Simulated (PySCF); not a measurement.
# CH9NOSi2: NMR shielding calculation

- system: CH9NOSi2, SMILES CO[SiH2][SiH2]N
- method: GIAO PBE0/pcSseg-1 NMR shielding, non-relativistic, IEF-PCM water (PySCF 2.14.0)

The geometry comes from this level: GFN2-xTB. Figures and captions count atoms from 1; the log counts them from 0 in places.

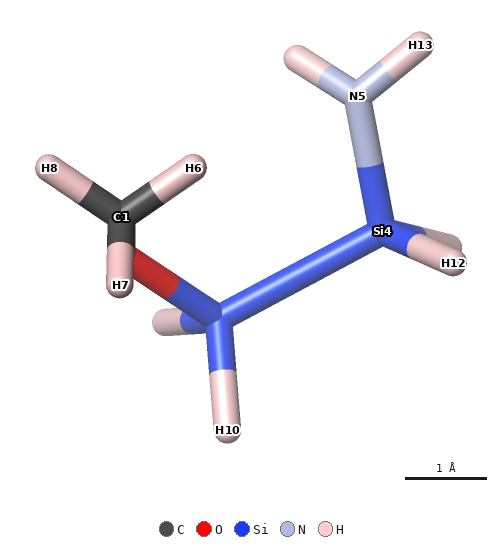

Figure 1. The structure as given in the input (stick view, seen at a tilt; atoms are numbered from 1 in the order of the input). Bond lengths as drawn: C–H 1.09 Å, C–O 1.39 Å, H–N 1.01 Å, H–Si 1.46 to 1.48 Å, N–Si 1.73 Å, O–Si 1.63 Å and Si–Si 2.30 Å.

The input:
```
{"job": {"xc": "PBE0", "basis": "pcSseg-1", "solvent": "water", "kind": "nmr", "pop": false}, "charge": 0, "multiplicity": 1}
C      1.880520    -0.483582     0.783926
O      1.353447    -0.853709    -0.450492
Si     0.412344     0.030593    -1.443366
Si    -1.415779     0.926920    -0.368185
N     -1.716101    -0.022541     1.048659
H      1.098154    -0.102237     1.445802
H      2.644425     0.289191     0.661667
H      2.337579    -1.365435     1.236042
H      0.173893    -1.019911    -2.429952
H      1.215567     1.099988    -2.064119
H     -2.582020     1.020255    -1.271759
H     -1.253779     2.274911     0.199858
H     -2.482103     0.229006     1.653915
H     -1.666826    -1.026629     0.975837
```

The first line tells a small driver script what to run in PySCF; the rest is the geometry in Å.

Hardware: 1 CPU thread, shared host.

Launch command:
```bash
OMP_NUM_THREADS=1 python <driver script> task.json out
```

What the program printed:
```
coarse grid: 12064 points
cycle   1  E = -751.9014990986  dE =  3.400e-01  |g| = 7.338e-01  |ddm| = 3.211e+00
cycle   2  E = -751.7494154610  dE =  1.521e-01  |g| = 1.150e+00  |ddm| = 1.669e+00
cycle   3  E = -752.0014170994  dE = -2.520e-01  |g| = 7.174e-02  |ddm| = 1.161e+00
cycle   4  E = -752.0020244404  dE = -6.073e-04  |g| = 4.185e-02  |ddm| = 7.448e-02
cycle   5  E = -752.0023586527  dE = -3.342e-04  |g| = 7.915e-03  |ddm| = 3.796e-02
cycle   6  E = -752.0023711743  dE = -1.252e-05  |g| = 9.491e-04  |ddm| = 6.869e-03
cycle   7  E = -752.0023713695  dE = -1.952e-07  |g| = 3.476e-04  |ddm| = 1.181e-03
final grid: 105608 points
cycle   8  E = -752.0375731440  dE = -1.377e-05  |g| = 1.012e-02  |ddm| = 1.720e-02
cycle   9  E = -752.0375548683  dE =  1.828e-05  |g| = 1.427e-02  |ddm| = 1.559e-02
cycle  10  E = -752.0375918959  dE = -3.703e-05  |g| = 1.025e-03  |ddm| = 9.825e-03
cycle  11  E = -752.0375921136  dE = -2.177e-07  |g| = 1.534e-04  |ddm| = 9.514e-04
cycle  12  E = -752.0375921176  dE = -4.036e-09  |g| = 6.979e-05  |ddm| = 1.892e-04
cycle  13  E = -752.0375921185  dE = -8.877e-10  |g| = 1.993e-05  |ddm| = 5.928e-05
```

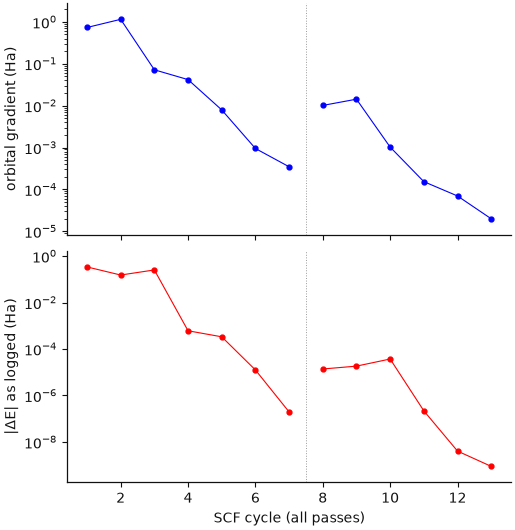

Figure 2. Convergence of the self-consistent field: orbital gradient and size of the energy change against the SCF cycle. The dotted line marks the change from a coarse to the final integration grid. The first 7 cycles use a coarse grid, the final grid takes over at cycle 8, and the field converges after 13 cycles in all.

```
converged SCF energy = -752.0375921185

GIAO shielding tensors (ppm)
atom      isotropic    diamagn.    paramagn.     s11        s22        s33       span
  0 C      132.394     245.596    -113.202    104.808    107.071    185.303     80.495
  1 O      357.426     397.339     -39.913    298.199    379.986    394.094     95.895
  2 Si     375.920     880.089    -504.169    305.647    345.376    476.736    171.089
  3 Si     409.563     879.850    -470.288    361.960    379.098    487.630    125.670
  4 N      273.559     318.792     -45.232    236.464    267.434    316.779     80.315
  5 H       27.578      31.124      -3.546     22.355     28.180     32.198      9.843
  6 H       27.974      29.031      -1.056     24.306     25.409     34.208      9.902
  7 H       27.749      28.551      -0.801     23.598     25.357     34.292     10.695
  8 H       26.566      29.882      -3.316     22.928     25.095     31.675      8.747
  9 H       26.530      29.342      -2.812     23.110     25.213     31.266      8.156
 10 H       26.886      28.840      -1.954     23.147     25.066     32.443      9.296
 11 H       26.735      29.733      -2.998     23.910     24.949     31.345      7.435
 12 H       31.240      29.487       1.754     22.985     26.760     43.976     20.990
 13 H       31.411      32.647      -1.236     23.777     27.902     42.553     18.777
```

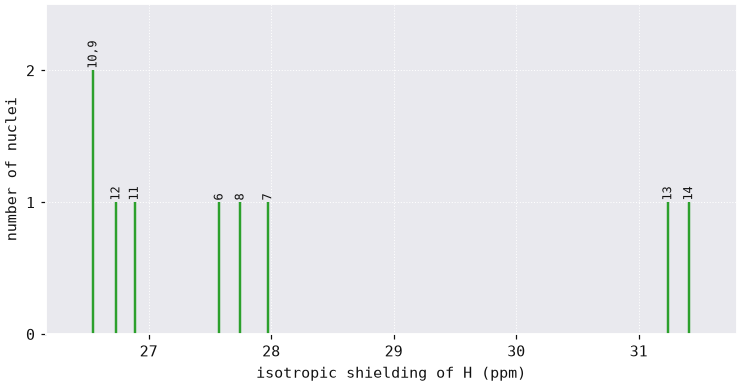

Figure 3. Isotropic shieldings of the hydrogen nuclei in this fixed geometry, labelled by atom number; shielding grows to the right, so chemical shift grows to the left. The least shielded is H10 (26.5 ppm), the most shielded H14 (31.4 ppm).

Results in brief:

```csv
quantity,value
outcome,converged
total energy,−752.037592 hartree
HOMO,−7.13 eV
LUMO,−0.29 eV
dipole moment,1.82 D
"isotropic shielding, C",132.4 ppm
"isotropic shielding, O",357.4 ppm
"isotropic shielding, Si",375.9 to 409.6 ppm
"isotropic shielding, N",273.6 ppm
"isotropic shielding, H",26.5 to 31.4 ppm
wall time,11 s
peak memory,0.81 GiB
```

Hardware used: one thread of Arm Neoverse V2. The machine was shared with other jobs.
